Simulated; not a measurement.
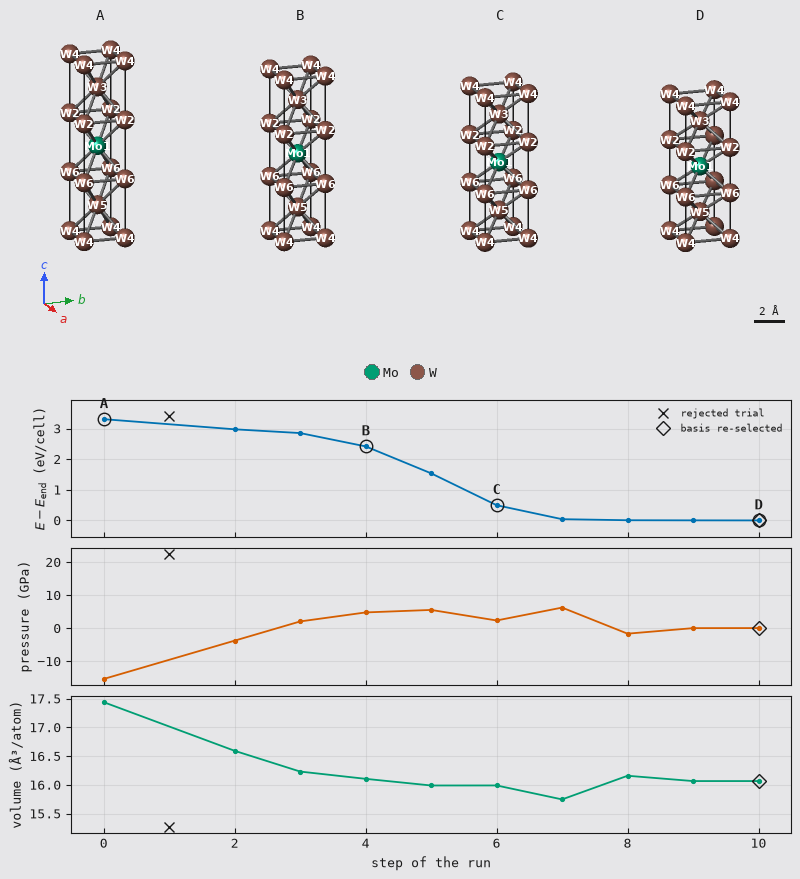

Frames of a relaxation of crystalline MoW5 (a generated structure, set up in P4/mmm) (coarse preliminary run), marked on the history of the run. Style: ball-and-stick. Shown: the cell of the calculation, slightly off an axis.

These are results of an electronic-structure code, DFT PBE, scalar-relativistic, plane waves, PAW, not measurements. Settings: plane-wave cutoff 420 eV; k-point mesh 6 × 6 × 2; occupations gaussian; smearing width 0.1 eV; no spin polarisation; cell and atoms relaxed; force threshold 0.04 eV/Å; at most 70 steps.

**What happens along the run?**

The largest moves relative to the cell, 0.005 Å, are those of W2 and W6. W2 goes along −c. Mo stays in place. The drawn cell changes as follows: a = b 2.911 → 3.178 Å (+9.2 %), c 12.349 → 9.543 Å (−22.7 %); the volume changes by −7.9 %. Some distances before and after: W2–W6 4.116 → 3.171 Å, W2–W4 4.116 → 3.186 Å, Mo1–Mo1 2.911 → 3.178 Å, W2–W2 2.911 → 3.178 Å. The space group stays P4/mmm (No. 123). Over 8 accepted moves (10 points after the start) the energy falls by 3.307 eV per cell of the calculation. The largest force component goes from 0.057 to 0.039 eV/Å. Pressure: −15.34 GPa at the start and 0.05 GPa at the end. The line search rejected the trial step at point 1 of the run. At 1 point the geometry stayed and the basis and grid were re-selected for the new cell (energy shift of 2.3 meV per cell of the calculation at most each time). Cost: 2.1 min on 1 thread of AMD EPYC (Zen 3), on a shared host, peak memory 0.44 GiB. From step 0 to 4: W atoms move most (0.03 Å), volume −7.6 %, energy −0.889 eV per cell of the calculation. From step 4 to 6: volume −0.7 %, energy −1.921 eV per cell of the calculation. From step 6 to 10: volume +0.5 %, energy −0.497 eV per cell of the calculation.
